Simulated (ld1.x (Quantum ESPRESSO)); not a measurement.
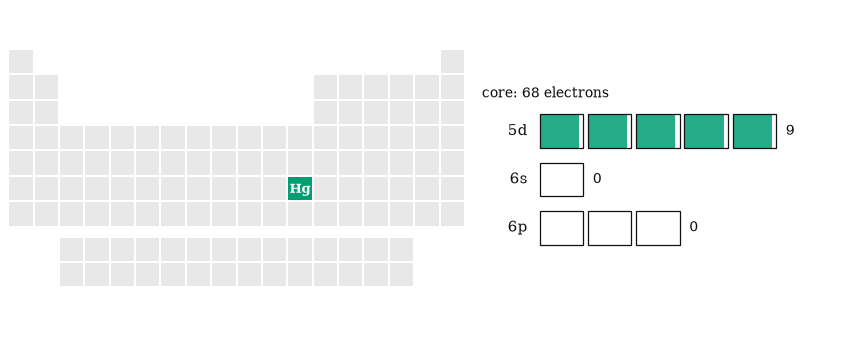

Left, the place of mercury in the periodic table; right, the valence shells of the reference configuration: a box for each of the 2l + 1 orbitals, shaded by the share of the shell that is filled, with the electron count at the right.

**Run report: Hg, pseudopotential generation (part 1 of 2)**

- system: mercury (Hg, Z = 80), core [Xe] 4f14, reference valence 5d9 6s0 6p0 (an ion of charge +3), valence charge 12.
- method: PAW potential, PBEsol, non-relativistic, made with ld1.x (Quantum ESPRESSO) 7.5

### The input
```
 &input
   title='Hg', zed=80., rel=0, dft='PBESOL', iswitch=3,
   config='[Xe] 4f14 5d9 6s0 6p0',
   nld=3, rlderiv=2.00, eminld=-5.0, emaxld=5.0, deld=0.02
 /
 &inputp
   pseudotype=3, lpaw=.true., tm=.true., lloc=-1, rcloc=1.75,
   nlcc=.true., new_core_ps=.true.,
   which_augfun='BESSEL', rmatch_augfun=1.55,
   file_pseudopw='Hg.UPF', file_wfcaegen='ae.wfc', file_wfcncgen='nc.wfc', file_beta='beta', file_chi='chi', file_wfcusgen='us.wfc'
 /
6
6S  1  0   0.00   0.00  1.40  1.85  0.0
6S  1  0   0.00   1.35  1.40  1.85  0.0
6P  2  1   0.00   0.00  1.50  1.60  0.0
6P  2  1   0.00   3.55  1.50  1.60  0.0
5D  3  2   9.00   0.00  1.45  1.80  0.0
5D  3  2   0.00  -2.05  1.45  1.80  0.0
 &test
   configts(1)='5d9 6s0 6p0'
 /
```

### Input of the test run
```
 &input
   title='Hg', zed=80., rel=0, dft='PBESOL', iswitch=2,
   config='[Xe] 4f14 5d9 6s0 6p0'
 /
 &test
   file_pseudo='Hg.UPF', nconf=8,
   configts(1)='5d9 6s0 6p0',
   configts(2)='5d10 6s2 6p0',
   configts(3)='5d10 6s1 6p0',
   configts(4)='5d10 6s0 6p0',
   configts(5)='5d10 6s0 6p1',
   configts(6)='5d10 6s1 6p1',
   configts(7)='5d9 6s2 6p0',
   configts(8)='5d10 6s1.5 6p0'
 /
```

Hardware: 1 CPU thread, shared host.

Command:
```bash
ld1.x < Hg.in > Hg.out
```

### Log
```
     Program LD1 v.7.5
     --------------------------- All-electron run ----------------------------

     Hg

     atomic number is 80.00
     dft =PBESOL   lsd =0 sic =0 latt =0  beta=0.20 tr2=1.0E-14
     Exchange-correlation= PBESOL
                           (   1   4  10   8   0   0   0)
     mesh =1279 r(mesh) =  98.78773 a.u. xmin = -7.00 dx = 0.01250
     1 Ry =  13.60569312 eV

     n l     nl                  e(Ry)          e(Ha)          e(eV)
     1 0     1S 1( 2.00)     -5514.6238     -2757.3119    -75030.2795
     2 0     2S 1( 2.00)      -925.2588      -462.6294    -12588.7867
     2 1     2P 1( 6.00)      -890.2083      -445.1042    -12111.9014
     3 0     3S 1( 2.00)      -219.6893      -109.8447     -2989.0253
     3 1     3P 1( 6.00)      -203.0979      -101.5490     -2763.2879
     4 0     4S 1( 2.00)       -48.9258       -24.4629      -665.6700
     4 1     4P 1( 6.00)       -41.7285       -20.8642      -567.7448
     3 2     3D 1(10.00)      -172.1110       -86.0555     -2341.6894
     5 0     5S 1( 2.00)        -9.2412        -4.6206      -125.7329
     5 1     5P 1( 6.00)        -6.9047        -3.4523       -93.9426
     4 2     4D 1(10.00)       -28.4705       -14.2352      -387.3605
     4 3     4F 1(14.00)       -10.6319        -5.3160      -144.6544
     5 2     5D 1( 9.00)        -3.2004        -1.6002       -43.5434
     6 0     6S 1( 0.00)        -2.1994        -1.0997       -29.9244
     6 1     6P 1( 0.00)        -1.6831        -0.8416       -22.9004

     final scf error:  4.5E-15 reached in  39 iterations

     Etot =  -36812.137079 Ry,  -18406.068539 Ha, -500854.640295 eV

     Ekin =   36802.609206 Ry,   18401.304603 Ha,  500725.006986 eV
     Encl =  -87488.364448 Ry,  -43744.182224 Ha,-1190339.838508 eV
     Eh   =   14560.439572 Ry,    7280.219786 Ha,  198104.872555 eV
     Exc  =    -686.821410 Ry,    -343.410705 Ha,   -9344.681328 eV

     normalization and overlap integrals

     s(1S/1S) =  1.000000  <r> =   0.0189  <r2> =    0.0005  r(max) =   0.0125
     s(2S/2S) =  1.000000  <r> =   0.0797  <r2> =    0.0074  r(max) =   0.0684
     s(2P/2P) =  1.000000  <r> =   0.0673  <r2> =    0.0055  r(max) =   0.0526
     s(3S/3S) =  1.000000  <r> =   0.2009  <r2> =    0.0460  r(max) =   0.1860
     s(3P/3P) =  1.000000  <r> =   0.1913  <r2> =    0.0423  r(max) =   0.1747
     s(4S/4S) =  1.000000  <r> =   0.4413  <r2> =    0.2193  r(max) =   0.4139
     s(4P/4P) =  1.000000  <r> =   0.4449  <r2> =    0.2245  r(max) =   0.4139
     s(3D/3D) =  1.000000  <r> =   0.1669  <r2> =    0.0325  r(max) =   0.1378
     s(5S/5S) =  1.000000  <r> =   0.9966  <r2> =    1.1128  r(max) =   0.9098
     s(5P/5P) =  1.000000  <r> =   1.0760  <r2> =    1.3058  r(max) =   0.9685
     s(4D/4D) =  1.000000  <r> =   0.4515  <r2> =    0.2351  r(max) =   0.4037
     s(4F/4F) =  1.000000  <r> =   0.4713  <r2> =    0.2666  r(max) =   0.3608
     s(5D/5D) =  1.000000  <r> =   1.3667  <r2> =    2.1575  r(max) =   1.1394
     s(6S/6S) =  1.000000  <r> =   2.4516  <r2> =    6.7020  r(max) =   2.2100
     s(6P/6P) =  1.000000  <r> =   2.8289  <r2> =    8.9384  r(max) =   2.5357

     ------------------------ End of All-electron run ------------------------

     --------------------- Generating PAW atomic setup --------------------

      Generating local potential from pseudized AE potential:
      Matching radius rcloc =   1.7500

      Local pseudo, rcloc= 1.765 Estimated cut-off energy=     7.54 Ry

      Computing core charge for nlcc:

       r > 0.96 : true rho core
      Core charge pseudized with two Bessel functions
      Integrated core pseudo-charge :  18.81
      Wfc-us  6S rcutus= 1.855  Estimated cut-off energy=    34.43 Ry
      Wfc-us  6S rcutus= 1.855  Estimated cut-off energy=    15.68 Ry
      Wfc-us  6P rcutus= 1.597  Estimated cut-off energy=    61.15 Ry
      Wfc-us  6P rcutus= 1.597  Estimated cut-off energy=    28.34 Ry
      Wfc-us  5D rcutus= 1.809  Estimated cut-off energy=    36.15 Ry
      Wfc-us  5D rcutus= 1.809  Estimated cut-off energy=    45.53 Ry

     Required augmentation: BESSEL   radius:    1.550000
     Suggested rho cutoff for augmentation:  40.94 Ry

     Estimated PAW energy = -749.347142 Ryd

     The PAW screened D coefficients
     5.73072     0.56730     0.00000     0.00000     0.00000     0.00000
     0.56730     0.72088     0.00000     0.00000     0.00000     0.00000
     0.00000     0.00000     0.34874    -0.11822     0.00000     0.00000
     0.00000     0.00000    -0.11822     0.52162     0.00000     0.00000
     0.00000     0.00000     0.00000     0.00000    -1.23626    -0.71888
     0.00000     0.00000     0.00000     0.00000    -0.71888    -0.42378

     The PAW descreened D coefficients (US)
    -2.10148    -0.00054     0.00000     0.00000     0.00000     0.00000
    -0.00054     0.93453     0.00000     0.00000     0.00000     0.00000
     0.00000     0.00000    -1.90395    -0.44585     0.00000     0.00000
     0.00000     0.00000    -0.44585     1.45223     0.00000     0.00000
     0.00000     0.00000     0.00000     0.00000     0.80501     0.52323
     0.00000     0.00000     0.00000     0.00000     0.52323     0.32787

     ------------------- End of pseudopotential generation -------------------

     --------------------------- All-electron run ----------------------------

     Hg

     atomic number is 80.00
     dft = SLA  PW   PSX  PSC   lsd =0 sic =0 latt =0  beta=0.20 tr2=1.0E-14
     Exchange-correlation=  SLA  PW   PSX  PSC
                           (   1   4  10   8   0   0   0)
     mesh =1279 r(mesh) =  98.78773 a.u. xmin = -7.00 dx = 0.01250
     1 Ry =  13.60569312 eV

     n l     nl                  e(Ry)          e(Ha)          e(eV)
     1 0     1S 1( 2.00)     -5514.6238     -2757.3119    -75030.2795
     2 0     2S 1( 2.00)      -925.2588      -462.6294    -12588.7867
     2 1     2P 1( 6.00)      -890.2083      -445.1042    -12111.9014
     3 0     3S 1( 2.00)      -219.6893      -109.8447     -2989.0253
     3 1     3P 1( 6.00)      -203.0979      -101.5490     -2763.2879
     4 0     4S 1( 2.00)       -48.9258       -24.4629      -665.6700
     4 1     4P 1( 6.00)       -41.7285       -20.8642      -567.7448
     3 2     3D 1(10.00)      -172.1110       -86.0555     -2341.6894
     5 0     5S 1( 2.00)        -9.2412        -4.6206      -125.7329
     5 1     5P 1( 6.00)        -6.9047        -3.4523       -93.9426
     4 2     4D 1(10.00)       -28.4705       -14.2352      -387.3605
     4 3     4F 1(14.00)       -10.6319        -5.3160      -144.6544
     5 2     5D 1( 9.00)        -3.2004        -1.6002       -43.5434
     6 0     6S 1( 0.00)        -2.1994        -1.0997       -29.9244
     6 1     6P 1( 0.00)        -1.6831        -0.8416       -22.9004

     final scf error:  4.5E-15 reached in  39 iterations

     Etot =  -36812.137079 Ry,  -18406.068539 Ha, -500854.640295 eV

     Ekin =   36802.609206 Ry,   18401.304603 Ha,  500725.006986 eV
     Encl =  -87488.364448 Ry,  -43744.182224 Ha,-1190339.838508 eV
     Eh   =   14560.439572 Ry,    7280.219786 Ha,  198104.872555 eV
     Exc  =    -686.821410 Ry,    -343.410705 Ha,   -9344.681328 eV

     normalization and overlap integrals

     s(1S/1S) =  1.000000  <r> =   0.0189  <r2> =    0.0005  r(max) =   0.0125
     s(2S/2S) =  1.000000  <r> =   0.0797  <r2> =    0.0074  r(max) =   0.0684
     s(2P/2P) =  1.000000  <r> =   0.0673  <r2> =    0.0055  r(max) =   0.0526
     s(3S/3S) =  1.000000  <r> =   0.2009  <r2> =    0.0460  r(max) =   0.1860
     s(3P/3P) =  1.000000  <r> =   0.1913  <r2> =    0.0423  r(max) =   0.1747
     s(4S/4S) =  1.000000  <r> =   0.4413  <r2> =    0.2193  r(max) =   0.4139
     s(4P/4P) =  1.000000  <r> =   0.4449  <r2> =    0.2245  r(max) =   0.4139
     s(3D/3D) =  1.000000  <r> =   0.1669  <r2> =    0.0325  r(max) =   0.1378
     s(5S/5S) =  1.000000  <r> =   0.9966  <r2> =    1.1128  r(max) =   0.9098
     s(5P/5P) =  1.000000  <r> =   1.0760  <r2> =    1.3058  r(max) =   0.9685
     s(4D/4D) =  1.000000  <r> =   0.4515  <r2> =    0.2351  r(max) =   0.4037
     s(4F/4F) =  1.000000  <r> =   0.4713  <r2> =    0.2666  r(max) =   0.3608
     s(5D/5D) =  1.000000  <r> =   1.3667  <r2> =    2.1575  r(max) =   1.1394
     s(6S/6S) =  1.000000  <r> =   2.4516  <r2> =    6.7020  r(max) =   2.2100
     s(6P/6P) =  1.000000  <r> =   2.8289  <r2> =    8.9384  r(max) =   2.5357

     ------------------------ End of All-electron run ------------------------

     Computing logarithmic derivative in   2.01223

       Warning: n=1, l=0 expected 0 nodes, found 1
       Setting wfc to zero for this iteration
       (This warning will only be printed once per wavefunction)

       Zero norm: self consistency problem; state:  2 (l=  0, j=0.0)

       Warning: n=2, l=1 expected 0 nodes, found 1
       Setting wfc to zero for this iteration
       (This warning will only be printed once per wavefunction)

       Zero norm: self consistency problem; state:  3 (l=  1, j=0.0)
     Computing logarithmic derivative in   2.01223
     Computing the partial wave expansion
     R is outside the sphere for l=    0 j= 0.00
     R is outside the sphere for l=    0 j= 0.00
     R is outside the sphere for l=    1 j= 0.00
     R is outside the sphere for l=    1 j= 0.00
     R is outside the sphere for l=    2 j= 0.00
     R is outside the sphere for l=    2 j= 0.00

     ---------------------- Testing the pseudopotential ----------------------

     Hg

     atomic number is 80.00   valence charge is 12.00
     dft = SLA  PW   PSX  PSC   lsd =0 sic =0 latt =0  beta=0.20 tr2=1.0E-14
     mesh =1279 r(mesh) =  98.78773 xmin = -7.00 dx = 0.01250

     n l     nl             e AE (Ry)        e PS (Ry)    De AE-PS (Ry)
     3 2     5D   1( 9.00)       -3.20038       -3.20038       -0.00000
     1 0     6S   1( 0.00)       -2.19941       -2.19941        0.00000
     2 1     6P   1( 0.00)       -1.68315       -1.68315        0.00000

     eps = 1.1E-17  iter =  3

     Etot =  -36812.137079 Ry,  -18406.068539 Ha, -500854.640295 eV
     Etotps =  -749.347134 Ry,    -374.673567 Ha,  -10195.387150 eV

     Ekin =     188.930633 Ry,      94.465317 Ha,    2570.532218 eV
     Encl =    -304.975157 Ry,    -152.487578 Ha,   -4149.398392 eV
     Ehrt =      53.518797 Ry,      26.759398 Ha,     728.160327 eV
     Ecxc =    -686.821408 Ry,    -343.410704 Ha,   -9344.681304 eV
     (Ecc =     -42.764096 Ry,     -21.382048 Ha,    -581.835173 eV)

     ---------------------- End of pseudopotential test ----------------------
```

### Output of the test run (extracts)
```
     ---------------------- Testing the pseudopotential ----------------------

     Hg

     atomic number is 80.00   valence charge is 12.00
     dft =SLA  PW   PSX  PSC   lsd =0 sic =0 latt =0  beta=0.20 tr2=1.0E-14
     mesh =1279 r(mesh) =  98.78773 xmin = -7.00 dx = 0.01250

     n l     nl             e AE (Ry)        e PS (Ry)    De AE-PS (Ry)
     3 2     5D   1( 9.00)       -3.20038       -3.20038       -0.00000
     1 0     6S   1( 0.00)       -2.19941       -2.19941        0.00000
     2 1     6P   1( 0.00)       -1.68315       -1.68315        0.00000

     eps = 2.3E-17  iter =  3

     Etot =  -36812.137084 Ry,  -18406.068542 Ha, -500854.640365 eV
     Etotps =  -749.347134 Ry,    -374.673567 Ha,  -10195.387150 eV

     Ekin =     188.930633 Ry,      94.465317 Ha,    2570.532219 eV
     Encl =    -304.975157 Ry,    -152.487578 Ha,   -4149.398392 eV
     Ehrt =      53.518797 Ry,      26.759398 Ha,     728.160327 eV
     Ecxc =    -686.821408 Ry,    -343.410704 Ha,   -9344.681304 eV
     (Ecc =     -42.764096 Ry,     -21.382048 Ha,    -581.835173 eV)

     ---------------------- End of pseudopotential test ----------------------

     ---------------------- Testing the pseudopotential ----------------------

     Hg

     atomic number is 80.00   valence charge is 12.00
     dft =SLA  PW   PSX  PSC   lsd =0 sic =0 latt =0  beta=0.20 tr2=1.0E-14
     mesh =1279 r(mesh) =  98.78773 xmin = -7.00 dx = 0.01250

     n l     nl             e AE (Ry)        e PS (Ry)    De AE-PS (Ry)
     3 2     5D   1(10.00)       -0.89277       -0.57531       -0.31746  !
     1 0     6S   1( 2.00)       -0.39194       -0.39194        0.00000
     2 1     6P   1( 0.00)       -0.09494       -0.09494        0.00000

     eps = 6.4E-15  iter = 25

     Etot =  -36816.632671 Ry,  -18408.316336 Ha, -500915.805950 eV
     Etotps =  -674.988437 Ry,    -337.494218 Ha,   -9183.685530 eV
     dEtot_ae =      -4.495588 Ry
     dEtot_ps =      74.358698 Ry,   Delta E=     -78.854285 Ry

     Ekin =      -6.536981 Ry,      -3.268491 Ha,     -88.940161 eV
     Encl =       0.000000 Ry,       0.000000 Ha,       0.000000 eV
     Ehrt =       0.000000 Ry,       0.000000 Ha,       0.000000 eV
     Ecxc =    -668.451455 Ry,    -334.225728 Ha,   -9094.745369 eV
     (Ecc =     -42.764096 Ry,     -21.382048 Ha,    -581.835173 eV)

     ---------------------- End of pseudopotential test ----------------------

     ---------------------- Testing the pseudopotential ----------------------

     Hg

     atomic number is 80.00   valence charge is 12.00
     dft =SLA  PW   PSX  PSC   lsd =0 sic =0 latt =0  beta=0.20 tr2=1.0E-14
     mesh =1279 r(mesh) =  98.78773 xmin = -7.00 dx = 0.01250

     n l     nl             e AE (Ry)        e PS (Ry)    De AE-PS (Ry)
     3 2     5D   1(10.00)       -1.49729       -2.16473        0.66744  !
     1 0     6S   1( 1.00)       -0.89846       -0.89846        0.00000
     2 1     6P   1( 0.00)       -0.52712       -0.52712        0.00000

     eps = 2.7E-15  iter = 12

     Etot =  -36815.992707 Ry,  -18407.996353 Ha, -500907.098786 eV
     Etotps =  -752.920549 Ry,    -376.460275 Ha,  -10244.005941 eV
     dEtot_ae =      -3.855623 Ry
     dEtot_ps =      -3.573415 Ry,   Delta E=      -0.282208 Ry

     Ekin =     194.131035 Ry,      97.065517 Ha,    2641.287282 eV
     Encl =    -322.562723 Ry,    -161.281362 Ha,   -4388.689429 eV
     Ehrt =      63.591102 Ry,      31.795551 Ha,     865.201026 eV
     Ecxc =    -688.079963 Ry,    -344.039981 Ha,   -9361.804820 eV
     (Ecc =     -42.764096 Ry,     -21.382048 Ha,    -581.835173 eV)

     ---------------------- End of pseudopotential test ----------------------
```

(Continued in part 2.) Outcome of the run: generated, but the overlap operator is not positive, so unusable; ld1.x warns of wrong node counts.

Time and hardware: the run behind this took 2.5 s of wall time on one thread (processor not recorded).
